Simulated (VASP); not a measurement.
# WSe2 on 6 metals

How strongly do Au, Ag, Al, Pd, Pt and Os bind WSe2, and where do they put its Fermi level?

Calculated with VASP 6.6.1; PBE with D3(BJ), no spin polarisation; plane waves and PAW (W_sv, Se), in the first sound run; inputs show where later runs differ.

## (1) The structure

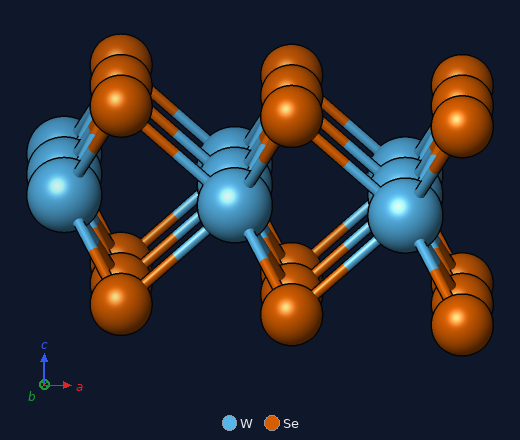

The starting structure, seen nearly edge on (tungsten blue, selenium orange). 3×3×1 cells are drawn.

The cell holds 3 atoms: 1 W and 2 Se. Its edges and angles: a = 3.300 Å, b = 3.300 Å, c = 22.000 Å, α = 90.0°, β = 90.0°, γ = 120.0°. Vacuum lies along c.

Structure file:

```xyz
3
Lattice="3.3000 0.0000 0.0000 -1.6500 2.8579 0.0000 0.0000 0.0000 22.0000" Properties=species:S:1:pos:R:3
W     0.0000    1.9053   11.0000
Se    1.6500    0.9526    9.3300
Se    1.6500    0.9526   12.6700
```

## (2) Relax the free sheet, PBE

The sheet sets the in-plane lattice; the metals are strained to it.

Level: PBE with D3(BJ), no spin polarisation; plane waves and PAW (W_sv, Se).

Input file INCAR:

```
SYSTEM = WSe2
PREC = Accurate
ENCUT = 330
EDIFF = 1E-06
NELM = 120
ISMEAR = 0
SIGMA = 0.05
LREAL = Auto
ALGO = Normal
GGA = PE
IVDW = 12
NBANDS = 19
LASPH = .TRUE.
LORBIT = 11
LWAVE = .FALSE.
LCHARG = .FALSE.
KPAR = 16
IBRION = 2
NSW = 40
ISIF = 3
EDIFFG = -0.01
POTIM = 0.4
LATTICE_CONSTRAINTS = .TRUE. .TRUE. .FALSE.
```

Input file POSCAR:

```
WSe2
1.0
    3.3000000000      0.0000000000      0.0000000000
   -1.6500000000      2.8578838325      0.0000000000
    0.0000000000      0.0000000000     22.0000000000
W Se
1 2
Direct
    0.3333333333      0.6666666667      0.5000000000
    0.6666666667      0.3333333333      0.4240909091
    0.6666666667      0.3333333333      0.5759090909
```

Input file KPOINTS:

```
Automatic mesh
0
Gamma
12 12 1
0 0 0
```

The projector-augmented-wave data sets are W_sv and Se (PBE family, release 64).

On the command line:

```bash
$ mpirun -np 16 vasp_std
```

What it wrote:

```text
[banner, memory and clock lines left out]
running   16 mpi-ranks, on    1 nodes
[...]
|                                                                             |
|           W    W    AA    RRRRR   N    N  II  N    N   GGGG   !!!           |
|           W    W   A  A   R    R  NN   N  II  NN   N  G    G  !!!           |
|           W    W  A    A  R    R  N N  N  II  N N  N  G       !!!           |
|           W WW W  AAAAAA  RRRRR   N  N N  II  N  N N  G  GGG   !            |
|           WW  WW  A    A  R   R   N   NN  II  N   NN  G    G                |
|           W    W  A    A  R    R  N    N  II  N    N   GGGG   !!!           |
|                                                                             |
|     For optimal performance we recommend to set                             |
|       NCORE = 2 up to number-of-cores-per-socket                            |
|     NCORE specifies how many cores store one orbital (NPAR=cpu/NCORE).      |
|     This setting can greatly improve the performance of VASP for DFT.       |
[...]
POSCAR, INCAR and KPOINTS ok, starting setup
[...]
entering main loop
       N       E                     dE             d eps       ncg     rms          rms(c)
DAV:   1     0.142395590470E+03    0.14240E+03   -0.11328E+04   882   0.763E+02
DAV:   2    -0.108505663584E+02   -0.15325E+03   -0.15019E+03   963   0.207E+02
DAV:   3    -0.224369251246E+02   -0.11586E+02   -0.11525E+02   968   0.572E+01
DAV:   4    -0.225974380902E+02   -0.16051E+00   -0.16024E+00   953   0.767E+00
[...]
DAV:  18    -0.216123032566E+02   -0.93092E-05   -0.23070E-07   711   0.172E-03    0.678E-04
DAV:  19    -0.216123064778E+02   -0.32213E-05   -0.81210E-08   658   0.112E-03    0.312E-04
DAV:  20    -0.216123071879E+02   -0.71010E-06   -0.11523E-08   503   0.407E-04
   1 F= -.22618961E+02 E0= -.22618961E+02  d E =-.226190E+02
[... from here on, the cycles between the ionic steps are left out ...]
   2 F= -.22622020E+02 E0= -.22622020E+02  d E =-.305951E-02
   3 F= -.22623317E+02 E0= -.22623317E+02  d E =-.435587E-02
   4 F= -.22623317E+02 E0= -.22623317E+02  d E =-.435672E-02
   5 F= -.22623257E+02 E0= -.22623257E+02  d E =0.607668E-04
   6 F= -.22623374E+02 E0= -.22623374E+02  d E =-.566886E-04
[...]
reached required accuracy - stopping structural energy minimisation
```

Wall time 55 s (16 MPI ranks of AMD EPYC 7R43, shared host); peak memory 3.9 GiB.

Lines that name or quote the potential files are left out of all logs, and their timing lines are given in words.

Parts of OUTCAR (step 2):

```text
 Edisp (eV)   -1.01460

 Edisp (eV)   -1.01255

  Total       0.00158     0.00158    -0.09522     0.00000    -0.00000     0.00000
  in kB       0.01233     0.01233    -0.74227     0.00000    -0.00000     0.00000
  external pressure =       -0.24 kB  Pullay stress =        0.00 kB

 POSITION                                       TOTAL-FORCE (eV/Angst)
 -----------------------------------------------------------------------------------
     -0.00000      1.89624     11.00000        -0.000000      0.000000      0.000000
      1.64219      0.94812      9.31195         0.000000      0.000000      0.002453
      1.64219      0.94812     12.68805         0.000000      0.000000     -0.002453
 -----------------------------------------------------------------------------------
    total drift:                                0.000001     -0.000000     -0.000000

  FREE ENERGIE OF THE ION-ELECTRON SYSTEM (eV)
  ---------------------------------------------------
  free  energy   TOTEN  =       -22.6233741458 eV

  energy  without entropy=      -22.6233741458  energy(sigma->0) =      -22.62337415

 reached required accuracy - stopping structural energy minimisation

[... 3 further parts left out ...]
[key lines of the parts left out:]
E-fermi :  -1.4420
```

Read from the output:

| Property | Result |
| --- | --- |
| energy(sigma→0) of the program | -22.6234 eV |
| volume | 205.523 Å³ |
| ionic steps | 6 |

## (3) Levels of the free sheet, PBE

The free sheet gives its levels against the core potential of W.

Level: PBE with D3(BJ), no spin polarisation; plane waves and PAW (W_sv, Se).

System, named by how it was started: 2H-WSe2 monolayer. The cell holds 9 atoms: 3 W and 6 Se. Its edges and angles: a = 5.689 Å, b = 5.689 Å, c = 22.000 Å, α = 90.0°, β = 90.0°, γ = 120.0°. It derives from WSe2 (2H-WSe2 monolayer). Vacuum lies along c.

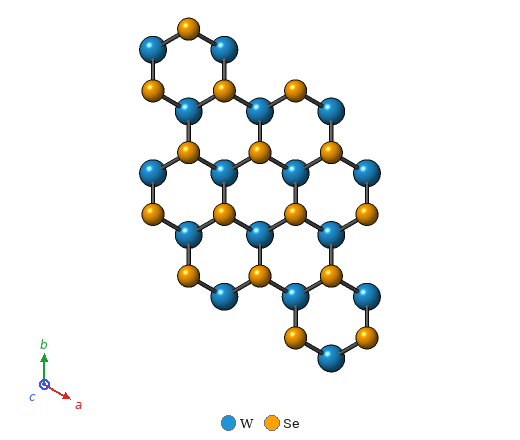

The cell at the end of this step (tungsten blue, selenium orange). 2×2×1 cells are drawn. Some periodic images of atoms are drawn too.

Input file INCAR:

```
SYSTEM = WSe2
PREC = Normal
ENCUT = 330
EDIFF = 1E-06
NELM = 120
ISMEAR = 0
SIGMA = 0.05
LREAL = .FALSE.
ALGO = Fast
GGA = PE
IVDW = 12
NBANDS = 61
LASPH = .TRUE.
LORBIT = 11
LWAVE = .FALSE.
LCHARG = .FALSE.
KPAR = 8
NCORE = 2
IDIPOL = 3
LDIPOL = .TRUE.
DIPOL = 0.5 0.5 0.5
LVHAR = .TRUE.
LVACPOTAV = .TRUE.
NEDOS = 1500
```

Input file POSCAR:

```
WSe2
1.0
    4.9265704352      2.8443567669      0.0000000000
   -4.9265704351      2.8443567669      0.0000000000
    0.0000000000      0.0000000000     22.0000000000
W Se
3 6
Direct
    0.3333333333      0.3333333334      0.5000000000
    0.6666666667      0.0000000000      0.5000000000
    0.0000000000      0.6666666667      0.5000000000
    0.3333333333      0.0000000000      0.4232705402
    0.6666666667      0.6666666666      0.4232705402
    0.0000000000      0.3333333333      0.4232705402
    0.3333333333      0.0000000000      0.5767294598
    0.6666666667      0.6666666666      0.5767294598
    0.0000000000      0.3333333333      0.5767294598
```

Input file KPOINTS:

```
Automatic mesh
0
Gamma
9 9 1
0 0 0
```

On the command line:

```bash
$ mpirun -np 16 vasp_std
```

What it wrote:

```text
[banner, memory and clock lines left out]
running   16 mpi-ranks, on    1 nodes
[...]
LDA part: xc-table for (Slater+PW92), standard interpolation
 POSCAR, INCAR and KPOINTS ok, starting setup
[...]
entering main loop
       N       E                     dE             d eps       ncg     rms          rms(c)
DAV:   1     0.515596505777E+03    0.51560E+03   -0.32257E+04  1744   0.725E+02
DAV:   2    -0.191043749475E+02   -0.53470E+03   -0.51499E+03  1929   0.218E+02
DAV:   3    -0.666708482433E+02   -0.47566E+02   -0.46881E+02  1920   0.625E+01
DAV:   4    -0.677720493691E+02   -0.11012E+01   -0.10962E+01  1819   0.103E+01
[...]
RMM:  18    -0.648274930111E+02   -0.12056E-04   -0.12491E-06  1430   0.351E-03    0.925E-04
RMM:  19    -0.648274974815E+02   -0.44704E-05   -0.31202E-07  1254   0.185E-03    0.144E-04
RMM:  20    -0.648274980041E+02   -0.52261E-06   -0.63463E-08   914   0.974E-04
|                                                                             |
|           W    W    AA    RRRRR   N    N  II  N    N   GGGG   !!!           |
|           W    W   A  A   R    R  NN   N  II  NN   N  G    G  !!!           |
|           W    W  A    A  R    R  N N  N  II  N N  N  G       !!!           |
|           W WW W  AAAAAA  RRRRR   N  N N  II  N  N N  G  GGG   !            |
|           WW  WW  A    A  R   R   N   NN  II  N   NN  G    G                |
|           W    W  A    A  R    R  N    N  II  N    N   GGGG   !!!           |
|                                                                             |
|     Did not find any points to average over, which means that no vacuum     |
|     field-free region was found. Please increase the size of  your cell     |
|     in the dimension of the dipole correction to obtain accurate            |
|     workfunction values.                                                    |
|                                                                             |

   1 F= -.67865135E+02 E0= -.67865135E+02  d E =-.151452E-13
```

The job ended after 40 s (16 MPI ranks; peak memory 4.1 GiB).

Parts of OUTCAR (step 3):

```text
  LATTYP: Found a hexagonal cell.
 ALAT       =     5.6887135339
 C/A-ratio  =     3.8673067063

 Subroutine GETGRP returns: Found 12 space group operations
 (whereof 12 operations were pure point group operations)

The static configuration has the point symmetry D_3h.

 Found     12 irreducible k-points:

   k-points           NKPTS =     12   k-points in BZ     NKDIM =     12   number of bands    NBANDS=     61

   dimension x,y,z NGX =    28 NGY =   28 NGZ =   98
   dimension x,y,z NGXF=    56 NGYF=   56 NGZF=  196

   ENCUT  =  330.0 eV  24.25 Ry    4.92 a.u.   8.43  8.43 32.59*2*pi/ulx,y,z

   NELECT =      78.0000    total number of electrons

 dipolmoment           0.000000      0.000000     -0.000000 electrons x Angstroem

 E-fermi :  -1.5448

 k-point     1 :       0.0000    0.0000    0.0000
  band No.  band energies     occupation
    ...
     35      -2.9474      2.00000
     36      -2.9474      2.00000
     37      -2.2297      2.00000
     38      -1.7926      2.00000
     39      -1.7926      2.00000
     40      -0.1128      0.00000
     41      -0.1128      0.00000
     42       0.9671      0.00000
     43       0.9671      0.00000
     44       1.1993      0.00000
    ...

 k-point     2 :       0.1111    0.0000    0.0000
  band No.  band energies     occupation
    ...
     35      -3.0658      2.00000
     36      -2.9268      2.00000
     37      -2.2411      2.00000
     38      -1.9490      2.00000
     39      -1.9217      2.00000
     40       0.0657      0.00000
     41       0.0723      0.00000
     42       1.0277      0.00000
     43       1.0347      0.00000
     44       1.0411      0.00000
    ...

 Edisp (eV)   -3.03764

  Total       0.00969     0.00969    -0.27182     0.00000     0.00000     0.00000
  in kB       0.02519     0.02519    -0.70632     0.00000     0.00000     0.00000
  external pressure =       -0.22 kB  Pullay stress =        0.00 kB

  energy-cutoff  :      330.00
  volume of cell :      616.57
      direct lattice vectors                 reciprocal lattice vectors
     4.926570435  2.844356767  0.000000000     0.101490480  0.175786668  0.000000000
    -4.926570435  2.844356767  0.000000000    -0.101490480  0.175786668  0.000000000
     0.000000000  0.000000000 22.000000000     0.000000000  0.000000000  0.045454545

 POSITION                                       TOTAL-FORCE (eV/Angst)
 -----------------------------------------------------------------------------------
     -0.00000      1.89624     11.00000        -0.000000      0.000000     -0.000000
      3.28438      1.89624     11.00000         0.000000      0.000000     -0.000000
     -3.28438      1.89624     11.00000        -0.000000      0.000000     -0.000000
      1.64219      0.94812      9.31195        -0.000000     -0.000000      0.002163
      0.00000      3.79248      9.31195        -0.000000     -0.000000      0.002163
     -1.64219      0.94812      9.31195        -0.000000     -0.000000      0.002163
      1.64219      0.94812     12.68805        -0.000000     -0.000000     -0.002163
      0.00000      3.79248     12.68805        -0.000000     -0.000000     -0.002163
     -1.64219      0.94812     12.68805        -0.000000     -0.000000     -0.002163
 -----------------------------------------------------------------------------------
    total drift:                                0.000000     -0.000037      0.000001

  FREE ENERGIE OF THE ION-ELECTRON SYSTEM (eV)
  ---------------------------------------------------
  free  energy   TOTEN  =       -67.8651352879 eV

  energy  without entropy=      -67.8651352879  energy(sigma->0) =      -67.86513529

 vacuum level on the upper side and lower side of the slab         3.262         3.262

 total charge
# of ion       s       p       d       tot
------------------------------------------
    1        2.309   6.278   3.369  11.956
    2        2.309   6.278   3.369  11.956
    3        2.309   6.278   3.369  11.956
    4        1.475   2.352   0.068   3.894
    5        1.475   2.352   0.068   3.894
    6        1.475   2.352   0.068   3.894
    7        1.475   2.352   0.068   3.894
    8        1.475   2.352   0.068   3.894
    9        1.475   2.352   0.068   3.894
--------------------------------------------------
tot         15.774  32.943  10.516  59.233

[... 7 further parts left out ...]
```

This run gave:

- energy(sigma→0) of the program: -67.8651 eV
- highest filled level below the vacuum, upper and lower side: 5.05, 5.05 eV

## (4) Relax the metal slab, PBE

One member in full, Al: the two lower layers are held.

Level: PBE with D3(BJ); plane waves and PAW (Al).

System, named by how it was started: Al slab. The cell holds 16 atoms: 16 Al. Cell: a = 5.689 Å, b = 5.689 Å, c = 30.129 Å, α = 90.0°, β = 90.0°, γ = 120.0°. It derives from Al. Vacuum lies along c.

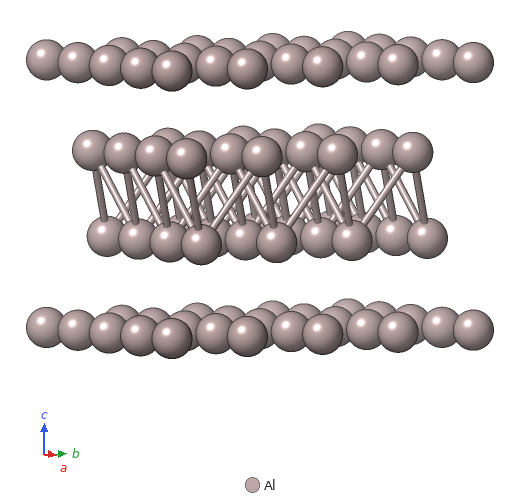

The cell at the end of this step (aluminium light grey). 2×2×1 cells are drawn. Some periodic images of atoms are drawn too.

Input file INCAR:

```
SYSTEM = Al
PREC = Normal
ENCUT = 330
EDIFF = 1E-05
NELM = 120
ISMEAR = 1
SIGMA = 0.1
LREAL = Auto
ALGO = Fast
GGA = PE
IVDW = 12
NBANDS = 40
LASPH = .TRUE.
LORBIT = 11
LWAVE = .FALSE.
LCHARG = .FALSE.
KPAR = 4
IBRION = 2
NSW = 30
ISIF = 2
EDIFFG = -0.03
POTIM = 0.4
MAXMIX = 40
IDIPOL = 3
LDIPOL = .TRUE.
DIPOL = 0.5 0.5 0.383
```

Input file POSCAR:

```
Al
1.0
    4.9265704350      2.8443567670      0.0000000000
   -4.9265704350      2.8443567670      0.0000000000
    0.0000000000      0.0000000000     30.1292023110
Al
16
Selective dynamics
Direct
    0.0000000000      0.0000000000      0.2655231270  F F F
    0.0000000000      0.5000000000      0.2655231270  F F F
    0.5000000000      0.0000000000      0.2655231270  F F F
    0.5000000000      0.5000000000      0.2655231270  F F F
    0.1666666670      0.3333333330      0.3435549090  F F F
    0.1666666670      0.8333333330      0.3435549090  F F F
    0.6666666670      0.3333333330      0.3435549090  F F F
    0.6666666670      0.8333333330      0.3435549090  F F F
    0.3333333330      0.1666666670      0.4215866920  T T T
    0.3333333330      0.6666666670      0.4215866920  T T T
    0.8333333330      0.1666666670      0.4215866920  T T T
    0.8333333330      0.6666666670      0.4215866920  T T T
    0.0000000000      0.0000000000      0.4996184740  T T T
    0.0000000000      0.5000000000      0.4996184740  T T T
    0.5000000000      0.0000000000      0.4996184740  T T T
    0.5000000000      0.5000000000      0.4996184740  T T T
```

Input file KPOINTS:

```
Automatic mesh
0
Gamma
6 6 1
0 0 0
```

The projector-augmented-wave data sets are Al (PBE family, release 64).

On the command line:

```bash
$ mpirun -np 4 vasp_std
```

What it wrote:

```text
[banner, memory and clock lines left out]
running    4 mpi-ranks, on    1 nodes
[...]
LDA part: xc-table for (Slater+PW92), standard interpolation
 POSCAR, INCAR and KPOINTS ok, starting setup
[...]
entering main loop
       N       E                     dE             d eps       ncg     rms          rms(c)
DAV:   1     0.137762048327E+03    0.13776E+03   -0.11268E+04   560   0.590E+02
DAV:   2    -0.500967232539E+02   -0.18786E+03   -0.17723E+03   776   0.132E+02
DAV:   3    -0.590482608076E+02   -0.89515E+01   -0.86629E+01   696   0.291E+01
DAV:   4    -0.593903040595E+02   -0.34204E+00   -0.34138E+00   928   0.666E+00
[...]
RMM:  19    -0.569265641930E+02   -0.80182E-04   -0.70305E-06   380   0.927E-03    0.131E-03
RMM:  20    -0.569266186014E+02   -0.54408E-04   -0.66016E-06   360   0.713E-03    0.140E-03
RMM:  21    -0.569266221584E+02   -0.35569E-05   -0.83422E-07   287   0.501E-03
   1 F= -.61002347E+02 E0= -.61001047E+02  d E =-.610023E+02
[... from here on, the cycles between the ionic steps are left out ...]
   2 F= -.61006862E+02 E0= -.61005759E+02  d E =-.451477E-02
   3 F= -.61017841E+02 E0= -.61017287E+02  d E =-.154937E-01
   4 F= -.61026210E+02 E0= -.61026546E+02  d E =-.238632E-01
   5 F= -.61031461E+02 E0= -.61031833E+02  d E =-.525121E-02
   6 F= -.61042002E+02 E0= -.61041665E+02  d E =-.157920E-01
   7 F= -.61043332E+02 E0= -.61038424E+02  d E =-.171223E-01
   8 F= -.61045531E+02 E0= -.61042651E+02  d E =-.193212E-01
   9 F= -.61045474E+02 E0= -.61043237E+02  d E =-.192638E-01
  10 F= -.61045614E+02 E0= -.61043060E+02  d E =-.194036E-01
  11 F= -.61046025E+02 E0= -.61043765E+02  d E =-.410962E-03
 trial-energy change:   -0.000411  1 .order   -0.000505   -0.000763   -0.000247
 step:   3.5085(harm=  3.5085)  dis= 0.00735  next Energy=   -61.046178 (dE=-0.564E-03)
 reached required accuracy - stopping structural energy minimisation
```

It took 4.8 min on 4 MPI ranks; peak memory 1.5 GiB.

Parts of OUTCAR (step 4):

```text
 Edisp (eV)   -4.12937

 Edisp (eV)   -4.12789

  Total      -6.75741    -6.75741    -0.98206     0.00000     0.00000     0.00000
  in kB     -12.82167   -12.82167    -1.86339     0.00000     0.00000     0.00000
  external pressure =       -9.17 kB  Pullay stress =        0.00 kB

 POSITION                                       TOTAL-FORCE (eV/Angst)
 -----------------------------------------------------------------------------------
      0.00000      0.00000      8.00000        -0.000000     -0.000000      0.112386
     -2.46329      1.42218      8.00000         0.000000     -0.000000      0.112386
      2.46329      1.42218      8.00000         0.000000     -0.000000      0.112386
      0.00000      2.84436      8.00000         0.000000     -0.000000      0.112386
     -0.82110      1.42218     10.35104        -0.000000      0.000000     -0.123385
     -3.28438      2.84436     10.35104        -0.000000      0.000000     -0.123385
      1.64219      2.84436     10.35104        -0.000000      0.000000     -0.123385
     -0.82110      4.26654     10.35104        -0.000000      0.000000     -0.123385
      0.82110      1.42218     12.62274        -0.000000     -0.000000      0.013319
     -1.64219      2.84436     12.62274         0.000000      0.000000      0.013319
      3.28438      2.84436     12.62274         0.000000     -0.000000      0.013319
      0.82110      4.26654     12.62274         0.000000      0.000000      0.013319
     -0.00000      0.00000     14.94117         0.000000     -0.000000     -0.002320
     -2.46329      1.42218     14.94117         0.000000     -0.000000     -0.002320
      2.46329      1.42218     14.94117         0.000000     -0.000000     -0.002320
      0.00000      2.84436     14.94117         0.000000     -0.000000     -0.002320
 -----------------------------------------------------------------------------------
    total drift:                               -0.000001      0.000002     -0.063395

  FREE ENERGIE OF THE ION-ELECTRON SYSTEM (eV)
  ---------------------------------------------------
  free  energy   TOTEN  =       -61.0460246267 eV

  energy  without entropy=      -61.0392460462  energy(sigma->0) =      -61.04376510

[... 1 part as in an earlier step ...]

[... 3 further parts left out ...]
[key lines of the parts left out:]
E-fermi :  -0.2235
```

Numbers from this step:

| Property | Result |
| --- | --- |
| energy(sigma→0) of the program | -61.0438 eV |
| ionic steps | 11 |

(Part 1 of 3 ends here.)

[Lines on the potential files, build, host, timing and source positions are cut from VASP's logs without a mark.]

[Logs are printed without paths, hosts, clocks, repeated set-up lines and the standing remarks that a program may print on its own settings, such as how far it seeks lower states.]

[Hosts, paths, dates, database ids (printed as entryN), source tags and the programs' standing remarks are cut or masked in the printed files.]

[In band tables of VASP the shares of atoms and orbitals are scaled to a sum of 1 inside the atoms' spheres.]
